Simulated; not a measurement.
## Run report: AlH₂O₂, molecular dynamics (part 1 of 3)

- system: AlH₂O₂, multiplicity 2
- method: UKS PBE-D4/def2-SVP

It belongs to a series of runs on one base structure; here: dynamics from the highest image of the converged band. Figures and captions count atoms from 1; the log counts them from 0 in places.

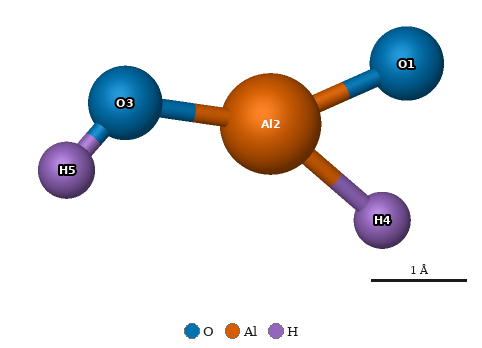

Fig. 1: The structure as given in the input (ball-and-stick view, seen at a tilt; atoms are numbered from 1 in the order of the input). Sticks mark near contacts.

### Input file
```yaml
crystal:
  periodic: [false, false, false]
  atoms:
    - { symbol: O, position_ang: [-1.730887, -0.887898, -0.090207] }
    - { symbol: Al, position_ang: [-0.213431, -0.156477, -0.012306] }
    - { symbol: O, position_ang: [1.462736, -0.255339, 0.266788] }
    - { symbol: H, position_ang: [-1.556758, 0.742613, -0.410398] }
    - { symbol: H, position_ang: [2.088241, 0.483401, 0.204822] }
magnetization:
  spin_polarized: true
  initial_magnetization: 1
basis:
  gaussian: { orbitals: def2-SVP }
hamiltonian:
  xc: pbe
  dispersion: d4
md:
  timestep: 0.5
  n_steps: 200
  ensemble: nve
  temperature: 300.0
  initial_velocities: maxwell_boltzmann
  seed: 2957
```

Command:
```bash
dft run input.yaml --threads 1 --pin off --max-ram 2048MiB --backend cpu --events-out ev --progress --plain --runs-dir out
```

### Log
```
Engine: dft, x86_64-unknown-linux-gnu
Functional definition: PBE
  parameter kappa = 0.804
  parameter beta = 0.06672455060314922
  exchange = pbe_x(kappa = kappa, mu = beta*pi^2/3)
  correlation = pbe_c(beta = beta)
595 factors; their error is unknown
mean field evaluation 1: about -10695.3191 eV, gradient 6.0e1 eV
mean field evaluation 2: about -10545.3731 eV, gradient 1.4e2 eV
mean field evaluation 4: about -10707.6998 eV, gradient 1.7e1 eV
mean field evaluation 8: about -10709.5456 eV, gradient 1.0e0 eV
mean field evaluation 16: about -10709.5245 eV, gradient 8.4e-4 eV
mean field -10709.52451088 eV, -393.5677665984 hartree, gradient 6.0e-5 eV, S^2 0.752480; 0 other end points of the search recorded, 0 dependent functions left out
the calculation of the forces begins
reference -10709.52454868 eV, -393.5677679877 hartree; 16, 15 occupied and 40, 41 virtual orbitals, 595 factors
md step     0: t =     0.00 fs  T =   300.0 K  F+E_penalty+E_count = -10709.58128336 eV  E_kin = 0.116334 eV  conserved = -10709.46494936 eV  (29 SCF iters)
these checks for a lower state are left out or cut short: starts, cluster_reference, orbital_swaps, neighbouring_geometries, increment
595 factors; their error is unknown
mean field -10709.52229289 eV, -393.5676850888 hartree, gradient 2.1e-5 eV, S^2 0.752484; 0 other end points of the search recorded, 0 dependent functions left out
the calculation of the forces begins
reference -10709.52233084 eV, -393.5676864834 hartree; 16, 15 occupied and 40, 41 virtual orbitals, 595 factors
md step     1: t =     0.50 fs  T =   294.3 K  F+E_penalty+E_count = -10709.57902238 eV  E_kin = 0.114132 eV  conserved = -10709.46488995 eV  (30 SCF iters)
[... from here on the SCF iterations and repeated set-up lines of each step are left out, up to the last step ...]
md step     2: t =     1.00 fs  T =   279.8 K  F+E_penalty+E_count = -10709.57321685 eV  E_kin = 0.108483 eV  conserved = -10709.46473387 eV  (30 SCF iters)
md step     3: t =     1.50 fs  T =   262.4 K  F+E_penalty+E_count = -10709.56632583 eV  E_kin = 0.101766 eV  conserved = -10709.46455949 eV  (30 SCF iters)
md step     4: t =     2.00 fs  T =   249.3 K  F+E_penalty+E_count = -10709.56111987 eV  E_kin = 0.096685 eV  conserved = -10709.46443493 eV  (30 SCF iters)
md step     5: t =     2.50 fs  T =   245.5 K  F+E_penalty+E_count = -10709.55958993 eV  E_kin = 0.095189 eV  conserved = -10709.46440060 eV  (31 SCF iters)
md step     6: t =     3.00 fs  T =   252.3 K  F+E_penalty+E_count = -10709.56228662 eV  E_kin = 0.097822 eV  conserved = -10709.46446475 eV  (30 SCF iters)
md step     7: t =     3.50 fs  T =   267.1 K  F+E_penalty+E_count = -10709.56817946 eV  E_kin = 0.103575 eV  conserved = -10709.46460458 eV  (30 SCF iters)
md step     8: t =     4.00 fs  T =   284.3 K  F+E_penalty+E_count = -10709.57503122 eV  E_kin = 0.110263 eV  conserved = -10709.46476823 eV  (30 SCF iters)
md step     9: t =     4.50 fs  T =   297.5 K  F+E_penalty+E_count = -10709.58023849 eV  E_kin = 0.115355 eV  conserved = -10709.46488375 eV  (30 SCF iters)
md step    10: t =     5.00 fs  T =   301.9 K  F+E_penalty+E_count = -10709.58197182 eV  E_kin = 0.117089 eV  conserved = -10709.46488261 eV  (30 SCF iters)
md step    11: t =     5.50 fs  T =   297.8 K  F+E_penalty+E_count = -10709.58022315 eV  E_kin = 0.115483 eV  conserved = -10709.46473996 eV  (31 SCF iters)
md step    12: t =     6.00 fs  T =   290.5 K  F+E_penalty+E_count = -10709.57715439 eV  E_kin = 0.112647 eV  conserved = -10709.46450750 eV  (30 SCF iters)
md step    13: t =     6.50 fs  T =   288.8 K  F+E_penalty+E_count = -10709.57627629 eV  E_kin = 0.111974 eV  conserved = -10709.46430266 eV  (30 SCF iters)
md step    14: t =     7.00 fs  T =   300.3 K  F+E_penalty+E_count = -10709.58067547 eV  E_kin = 0.116441 eV  conserved = -10709.46423486 eV  (31 SCF iters)
md step    15: t =     7.50 fs  T =   327.7 K  F+E_penalty+E_count = -10709.59139055 eV  E_kin = 0.127070 eV  conserved = -10709.46432065 eV  (31 SCF iters)
md step    16: t =     8.00 fs  T =   368.0 K  F+E_penalty+E_count = -10709.60716316 eV  E_kin = 0.142694 eV  conserved = -10709.46446894 eV  (30 SCF iters)
md step    17: t =     8.50 fs  T =   415.8 K  F+E_penalty+E_count = -10709.62577892 eV  E_kin = 0.161228 eV  conserved = -10709.46455086 eV  (31 SCF iters)
md step    18: t =     9.00 fs  T =   468.1 K  F+E_penalty+E_count = -10709.64599974 eV  E_kin = 0.181516 eV  conserved = -10709.46448340 eV  (30 SCF iters, 3 dispersion substeps)
md step    19: t =     9.50 fs  T =   527.6 K  F+E_penalty+E_count = -10709.66885680 eV  E_kin = 0.204597 eV  conserved = -10709.46425943 eV  (31 SCF iters, 3 dispersion substeps)
md step    20: t =    10.00 fs  T =   603.2 K  F+E_penalty+E_count = -10709.69781506 eV  E_kin = 0.233891 eV  conserved = -10709.46392371 eV  (31 SCF iters, 3 dispersion substeps)
md step    21: t =    10.50 fs  T =   708.1 K  F+E_penalty+E_count = -10709.73812216 eV  E_kin = 0.274588 eV  conserved = -10709.46353449 eV  (31 SCF iters, 3 dispersion substeps)
md step    22: t =    11.00 fs  T =   858.2 K  F+E_penalty+E_count = -10709.79591500 eV  E_kin = 0.332774 eV  conserved = -10709.46314146 eV  (32 SCF iters, 3 dispersion substeps)
md step    23: t =    11.50 fs  T =  1069.3 K  F+E_penalty+E_count = -10709.87745197 eV  E_kin = 0.414664 eV  conserved = -10709.46278837 eV  (31 SCF iters, 3 dispersion substeps)
md step    24: t =    12.00 fs  T =  1356.2 K  F+E_penalty+E_count = -10709.98846953 eV  E_kin = 0.525925 eV  conserved = -10709.46254428 eV  (31 SCF iters, 3 dispersion substeps)
md step    25: t =    12.50 fs  T =  1729.5 K  F+E_penalty+E_count = -10710.13323943 eV  E_kin = 0.670671 eV  conserved = -10709.46256821 eV  (31 SCF iters, 3 dispersion substeps)
md step    26: t =    13.00 fs  T =  2189.9 K  F+E_penalty+E_count = -10710.31242363 eV  E_kin = 0.849218 eV  conserved = -10709.46320543 eV  (31 SCF iters, 3 dispersion substeps)
md step    27: t =    13.50 fs  T =  2716.5 K  F+E_penalty+E_count = -10710.51848171 eV  E_kin = 1.053403 eV  conserved = -10709.46507871 eV  (30 SCF iters, 3 dispersion substeps)
md step    28: t =    14.00 fs  T =  3245.3 K  F+E_penalty+E_count = -10710.72743282 eV  E_kin = 1.258461 eV  conserved = -10709.46897142 eV  (30 SCF iters, 3 dispersion substeps)
md step    29: t =    14.50 fs  T =  3647.1 K  F+E_penalty+E_count = -10710.88922173 eV  E_kin = 1.414278 eV  conserved = -10709.47494353 eV  (28 SCF iters, 3 dispersion substeps)
md step    30: t =    15.00 fs  T =  3743.5 K  F+E_penalty+E_count = -10710.93144028 eV  E_kin = 1.451657 eV  conserved = -10709.47978308 eV  (29 SCF iters, 3 dispersion substeps)
md step    31: t =    15.50 fs  T =  3445.7 K  F+E_penalty+E_count = -10710.81113577 eV  E_kin = 1.336170 eV  conserved = -10709.47496608 eV  (29 SCF iters, 3 dispersion substeps)
md step    32: t =    16.00 fs  T =  3013.0 K  F+E_penalty+E_count = -10710.62608055 eV  E_kin = 1.168386 eV  conserved = -10709.45769434 eV  (28 SCF iters, 3 dispersion substeps)
md step    33: t =    16.50 fs  T =  3011.9 K  F+E_penalty+E_count = -10710.61848654 eV  E_kin = 1.167974 eV  conserved = -10709.45051283 eV  (28 SCF iters, 3 dispersion substeps)
md step    34: t =    17.00 fs  T =  3635.9 K  F+E_penalty+E_count = -10710.87722438 eV  E_kin = 1.409923 eV  conserved = -10709.46730123 eV  (28 SCF iters, 3 dispersion substeps)
md step    35: t =    17.50 fs  T =  4373.3 K  F+E_penalty+E_count = -10711.17855419 eV  E_kin = 1.695862 eV  conserved = -10709.48269188 eV  (28 SCF iters, 3 dispersion substeps)
md step    36: t =    18.00 fs  T =  4671.6 K  F+E_penalty+E_count = -10711.29453002 eV  E_kin = 1.811541 eV  conserved = -10709.48298949 eV  (29 SCF iters, 3 dispersion substeps)
md step    37: t =    18.50 fs  T =  4432.8 K  F+E_penalty+E_count = -10711.19515599 eV  E_kin = 1.718951 eV  conserved = -10709.47620548 eV  (29 SCF iters, 3 dispersion substeps)
md step    38: t =    19.00 fs  T =  3851.8 K  F+E_penalty+E_count = -10710.96339160 eV  E_kin = 1.493647 eV  conserved = -10709.46974465 eV  (29 SCF iters, 3 dispersion substeps)
md step    39: t =    19.50 fs  T =  3154.9 K  F+E_penalty+E_count = -10710.68899842 eV  E_kin = 1.223415 eV  conserved = -10709.46558364 eV  (30 SCF iters, 3 dispersion substeps)
md step    40: t =    20.00 fs  T =  2499.8 K  F+E_penalty+E_count = -10710.43277108 eV  E_kin = 0.969379 eV  conserved = -10709.46339213 eV  (30 SCF iters, 3 dispersion substeps)
md step    41: t =    20.50 fs  T =  1972.3 K  F+E_penalty+E_count = -10710.22725881 eV  E_kin = 0.764802 eV  conserved = -10709.46245634 eV  (32 SCF iters, 3 dispersion substeps)
md step    42: t =    21.00 fs  T =  1609.4 K  F+E_penalty+E_count = -10710.08625967 eV  E_kin = 0.624103 eV  conserved = -10709.46215623 eV  (31 SCF iters, 3 dispersion substeps)
md step    43: t =    21.50 fs  T =  1423.8 K  F+E_penalty+E_count = -10710.01429684 eV  E_kin = 0.552137 eV  conserved = -10709.46216016 eV  (31 SCF iters, 3 dispersion substeps)
md step    44: t =    22.00 fs  T =  1416.3 K  F+E_penalty+E_count = -10710.01147938 eV  E_kin = 0.549206 eV  conserved = -10709.46227321 eV  (31 SCF iters, 3 dispersion substeps)
md step    45: t =    22.50 fs  T =  1582.4 K  F+E_penalty+E_count = -10710.07606416 eV  E_kin = 0.613634 eV  conserved = -10709.46243034 eV  (30 SCF iters, 3 dispersion substeps)
md step    46: t =    23.00 fs  T =  1915.5 K  F+E_penalty+E_count = -10710.20550434 eV  E_kin = 0.742776 eV  conserved = -10709.46272852 eV  (30 SCF iters, 3 dispersion substeps)
md step    47: t =    23.50 fs  T =  2403.0 K  F+E_penalty+E_count = -10710.39540944 eV  E_kin = 0.931848 eV  conserved = -10709.46356139 eV  (31 SCF iters, 3 dispersion substeps)
md step    48: t =    24.00 fs  T =  3011.2 K  F+E_penalty+E_count = -10710.63348806 eV  E_kin = 1.167681 eV  conserved = -10709.46580717 eV  (30 SCF iters, 3 dispersion substeps)
md step    49: t =    24.50 fs  T =  3650.7 K  F+E_penalty+E_count = -10710.88635816 eV  E_kin = 1.415685 eV  conserved = -10709.47067297 eV  (29 SCF iters, 3 dispersion substeps)
md step    50: t =    25.00 fs  T =  4138.6 K  F+E_penalty+E_count = -10711.08381444 eV  E_kin = 1.604878 eV  conserved = -10709.47893636 eV  (29 SCF iters, 3 dispersion substeps)
md step    51: t =    25.50 fs  T =  4196.2 K  F+E_penalty+E_count = -10711.11455640 eV  E_kin = 1.627203 eV  conserved = -10709.48735292 eV  (29 SCF iters, 3 dispersion substeps)
md step    52: t =    26.00 fs  T =  3619.2 K  F+E_penalty+E_count = -10710.88653442 eV  E_kin = 1.403442 eV  conserved = -10709.48309291 eV  (28 SCF iters, 3 dispersion substeps)
md step    53: t =    26.50 fs  T =  2708.1 K  F+E_penalty+E_count = -10710.50682160 eV  E_kin = 1.050156 eV  conserved = -10709.45666518 eV  (28 SCF iters, 3 dispersion substeps)
md step    54: t =    27.00 fs  T =  2353.0 K  F+E_penalty+E_count = -10710.35473278 eV  E_kin = 0.912431 eV  conserved = -10709.44230133 eV  (29 SCF iters, 3 dispersion substeps)
md step    55: t =    27.50 fs  T =  2961.3 K  F+E_penalty+E_count = -10710.61505724 eV  E_kin = 1.148330 eV  conserved = -10709.46672774 eV  (29 SCF iters, 3 dispersion substeps)
md step    56: t =    28.00 fs  T =  3814.9 K  F+E_penalty+E_count = -10710.96652623 eV  E_kin = 1.479345 eV  conserved = -10709.48718082 eV  (30 SCF iters, 3 dispersion substeps)
md step    57: t =    28.50 fs  T =  4148.2 K  F+E_penalty+E_count = -10711.09382660 eV  E_kin = 1.608575 eV  conserved = -10709.48525182 eV  (30 SCF iters, 3 dispersion substeps)
md step    58: t =    29.00 fs  T =  3878.7 K  F+E_penalty+E_count = -10710.97976799 eV  E_kin = 1.504064 eV  conserved = -10709.47570419 eV  (31 SCF iters, 3 dispersion substeps)
md step    59: t =    29.50 fs  T =  3281.6 K  F+E_penalty+E_count = -10710.74077071 eV  E_kin = 1.272555 eV  conserved = -10709.46821567 eV  (31 SCF iters, 3 dispersion substeps)
md step    60: t =    30.00 fs  T =  2620.3 K  F+E_penalty+E_count = -10710.48030371 eV  E_kin = 1.016085 eV  conserved = -10709.46421889 eV  (28 SCF iters, 3 dispersion substeps)
md step    61: t =    30.50 fs  T =  2046.6 K  F+E_penalty+E_count = -10710.25626686 eV  E_kin = 0.793622 eV  conserved = -10709.46264465 eV  (31 SCF iters, 3 dispersion substeps)
md step    62: t =    31.00 fs  T =  1623.1 K  F+E_penalty+E_count = -10710.09173328 eV  E_kin = 0.629399 eV  conserved = -10709.46233471 eV  (30 SCF iters, 3 dispersion substeps)
md step    63: t =    31.50 fs  T =  1362.9 K  F+E_penalty+E_count = -10709.99094800 eV  E_kin = 0.528492 eV  conserved = -10709.46245581 eV  (31 SCF iters, 3 dispersion substeps)
md step    64: t =    32.00 fs  T =  1262.0 K  F+E_penalty+E_count = -10709.95195915 eV  E_kin = 0.489376 eV  conserved = -10709.46258283 eV  (32 SCF iters, 3 dispersion substeps)
md step    65: t =    32.50 fs  T =  1316.3 K  F+E_penalty+E_count = -10709.97297248 eV  E_kin = 0.510426 eV  conserved = -10709.46254688 eV  (32 SCF iters, 3 dispersion substeps)
md step    66: t =    33.00 fs  T =  1527.1 K  F+E_penalty+E_count = -10710.05457461 eV  E_kin = 0.592181 eV  conserved = -10709.46239333 eV  (33 SCF iters, 3 dispersion substeps)
md step    67: t =    33.50 fs  T =  1899.7 K  F+E_penalty+E_count = -10710.19907097 eV  E_kin = 0.736675 eV  conserved = -10709.46239602 eV  (33 SCF iters, 3 dispersion substeps)
md step    68: t =    34.00 fs  T =  2433.5 K  F+E_penalty+E_count = -10710.40676478 eV  E_kin = 0.943669 eV  conserved = -10709.46309593 eV  (32 SCF iters, 3 dispersion substeps)
md step    69: t =    34.50 fs  T =  3100.7 K  F+E_penalty+E_count = -10710.66769777 eV  E_kin = 1.202376 eV  conserved = -10709.46532163 eV  (30 SCF iters, 3 dispersion substeps)
md step    70: t =    35.00 fs  T =  3814.3 K  F+E_penalty+E_count = -10710.94909262 eV  E_kin = 1.479094 eV  conserved = -10709.46999813 eV  (30 SCF iters, 3 dispersion substeps)
md step    71: t =    35.50 fs  T =  4399.7 K  F+E_penalty+E_count = -10711.18354301 eV  E_kin = 1.706122 eV  conserved = -10709.47742118 eV  (30 SCF iters, 3 dispersion substeps)
md step    72: t =    36.00 fs  T =  4604.0 K  F+E_penalty+E_count = -10711.26989292 eV  E_kin = 1.785349 eV  conserved = -10709.48454401 eV  (29 SCF iters, 3 dispersion substeps)
md step    73: t =    36.50 fs  T =  4242.1 K  F+E_penalty+E_count = -10711.12621662 eV  E_kin = 1.644993 eV  conserved = -10709.48122348 eV  (30 SCF iters, 3 dispersion substeps)
md step    74: t =    37.00 fs  T =  3534.5 K  F+E_penalty+E_count = -10710.83073614 eV  E_kin = 1.370623 eV  conserved = -10709.46011320 eV  (30 SCF iters, 3 dispersion substeps)
md step    75: t =    37.50 fs  T =  3190.6 K  F+E_penalty+E_count = -10710.68325689 eV  E_kin = 1.237251 eV  conserved = -10709.44600544 eV  (29 SCF iters, 3 dispersion substeps)
md step    76: t =    38.00 fs  T =  3618.7 K  F+E_penalty+E_count = -10710.86619241 eV  E_kin = 1.403250 eV  conserved = -10709.46294224 eV  (29 SCF iters, 3 dispersion substeps)
md step    77: t =    38.50 fs  T =  4330.8 K  F+E_penalty+E_count = -10711.16114662 eV  E_kin = 1.679415 eV  conserved = -10709.48173195 eV  (29 SCF iters, 3 dispersion substeps)
md step    78: t =    39.00 fs  T =  4670.5 K  F+E_penalty+E_count = -10711.29409094 eV  E_kin = 1.811133 eV  conserved = -10709.48295796 eV  (29 SCF iters, 3 dispersion substeps)
md step    79: t =    39.50 fs  T =  4485.4 K  F+E_penalty+E_count = -10711.21528069 eV  E_kin = 1.739345 eV  conserved = -10709.47593567 eV  (27 SCF iters, 3 dispersion substeps)
md step    80: t =    40.00 fs  T =  3963.2 K  F+E_penalty+E_count = -10711.00635379 eV  E_kin = 1.536851 eV  conserved = -10709.46950266 eV  (29 SCF iters, 3 dispersion substeps)
md step    81: t =    40.50 fs  T =  3323.5 K  F+E_penalty+E_count = -10710.75445493 eV  E_kin = 1.288770 eV  conserved = -10709.46568504 eV  (31 SCF iters, 3 dispersion substeps)
md step    82: t =    41.00 fs  T =  2708.8 K  F+E_penalty+E_count = -10710.51426949 eV  E_kin = 1.050413 eV  conserved = -10709.46385628 eV  (31 SCF iters, 3 dispersion substeps)
md step    83: t =    41.50 fs  T =  2189.8 K  F+E_penalty+E_count = -10710.31225044 eV  E_kin = 0.849159 eV  conserved = -10709.46309114 eV  (29 SCF iters, 3 dispersion substeps)
md step    84: t =    42.00 fs  T =  1794.7 K  F+E_penalty+E_count = -10710.15868240 eV  E_kin = 0.695940 eV  conserved = -10709.46274268 eV  (29 SCF iters, 3 dispersion substeps)
md step    85: t =    42.50 fs  T =  1536.7 K  F+E_penalty+E_count = -10710.05848189 eV  E_kin = 0.595892 eV  conserved = -10709.46258986 eV  (30 SCF iters, 3 dispersion substeps)
md step    86: t =    43.00 fs  T =  1422.1 K  F+E_penalty+E_count = -10710.01405430 eV  E_kin = 0.551461 eV  conserved = -10709.46259329 eV  (31 SCF iters, 3 dispersion substeps)
md step    87: t =    43.50 fs  T =  1450.6 K  F+E_penalty+E_count = -10710.02526361 eV  E_kin = 0.562501 eV  conserved = -10709.46276242 eV  (30 SCF iters, 3 dispersion substeps)
md step    88: t =    44.00 fs  T =  1614.9 K  F+E_penalty+E_count = -10710.08931798 eV  E_kin = 0.626227 eV  conserved = -10709.46309133 eV  (29 SCF iters, 3 dispersion substeps)
md step    89: t =    44.50 fs  T =  1901.1 K  F+E_penalty+E_count = -10710.20078816 eV  E_kin = 0.737202 eV  conserved = -10709.46358593 eV  (29 SCF iters, 3 dispersion substeps)
md step    90: t =    45.00 fs  T =  2289.2 K  F+E_penalty+E_count = -10710.35200452 eV  E_kin = 0.887690 eV  conserved = -10709.46431408 eV  (28 SCF iters, 3 dispersion substeps)
md step    91: t =    45.50 fs  T =  2753.3 K  F+E_penalty+E_count = -10710.53337714 eV  E_kin = 1.067692 eV  conserved = -10709.46568538 eV  (30 SCF iters, 3 dispersion substeps)
md step    92: t =    46.00 fs  T =  3242.0 K  F+E_penalty+E_count = -10710.72549095 eV  E_kin = 1.257166 eV  conserved = -10709.46832483 eV  (31 SCF iters, 3 dispersion substeps)
md step    93: t =    46.50 fs  T =  3655.4 K  F+E_penalty+E_count = -10710.89030402 eV  E_kin = 1.417492 eV  conserved = -10709.47281242 eV  (30 SCF iters, 3 dispersion substeps)
md step    94: t =    47.00 fs  T =  3834.6 K  F+E_penalty+E_count = -10710.96583453 eV  E_kin = 1.486974 eV  conserved = -10709.47886064 eV  (27 SCF iters, 3 dispersion substeps)
md step    95: t =    47.50 fs  T =  3589.0 K  F+E_penalty+E_count = -10710.87478765 eV  E_kin = 1.391734 eV  conserved = -10709.48305349 eV  (27 SCF iters, 3 dispersion substeps)
md step    96: t =    48.00 fs  T =  2846.7 K  F+E_penalty+E_count = -10710.58129213 eV  E_kin = 1.103908 eV  conserved = -10709.47738382 eV  (27 SCF iters, 3 dispersion substeps)
md step    97: t =    48.50 fs  T =  1910.4 K  F+E_penalty+E_count = -10710.20021288 eV  E_kin = 0.740814 eV  conserved = -10709.45939868 eV  (26 SCF iters, 3 dispersion substeps)
md step    98: t =    49.00 fs  T =  1419.2 K  F+E_penalty+E_count = -10709.99969417 eV  E_kin = 0.550337 eV  conserved = -10709.44935758 eV  (28 SCF iters, 3 dispersion substeps)
md step    99: t =    49.50 fs  T =  1695.5 K  F+E_penalty+E_count = -10710.11936254 eV  E_kin = 0.657496 eV  conserved = -10709.46186624 eV  (29 SCF iters, 3 dispersion substeps)
md step   100: t =    50.00 fs  T =  2348.8 K  F+E_penalty+E_count = -10710.38715003 eV  E_kin = 0.910808 eV  conserved = -10709.47634161 eV  (29 SCF iters, 3 dispersion substeps)
md step   101: t =    50.50 fs  T =  2828.8 K  F+E_penalty+E_count = -10710.57560105 eV  E_kin = 1.096952 eV  conserved = -10709.47864948 eV  (27 SCF iters, 3 dispersion substeps)
md step   102: t =    51.00 fs  T =  2943.9 K  F+E_penalty+E_count = -10710.61576971 eV  E_kin = 1.141594 eV  conserved = -10709.47417595 eV  (26 SCF iters, 3 dispersion substeps)
md step   103: t =    51.50 fs  T =  2785.5 K  F+E_penalty+E_count = -10710.54953192 eV  E_kin = 1.080166 eV  conserved = -10709.46936558 eV  (26 SCF iters, 3 dispersion substeps)
md step   104: t =    52.00 fs  T =  2505.1 K  F+E_penalty+E_count = -10710.43766749 eV  E_kin = 0.971414 eV  conserved = -10709.46625339 eV  (30 SCF iters, 3 dispersion substeps)
md step   105: t =    52.50 fs  T =  2212.9 K  F+E_penalty+E_count = -10710.32281823 eV  E_kin = 0.858129 eV  conserved = -10709.46468936 eV  (28 SCF iters, 3 dispersion substeps)
```

Time and hardware: the PBE-D4/def2-SVP dynamics run behind this (5 atoms in its input) took 4.9 min of wall time on one thread of Intel Xeon at 2.7 GHz, with a peak memory of 0.13 GiB. The host was shared, so the time is rough. The program was a development build.
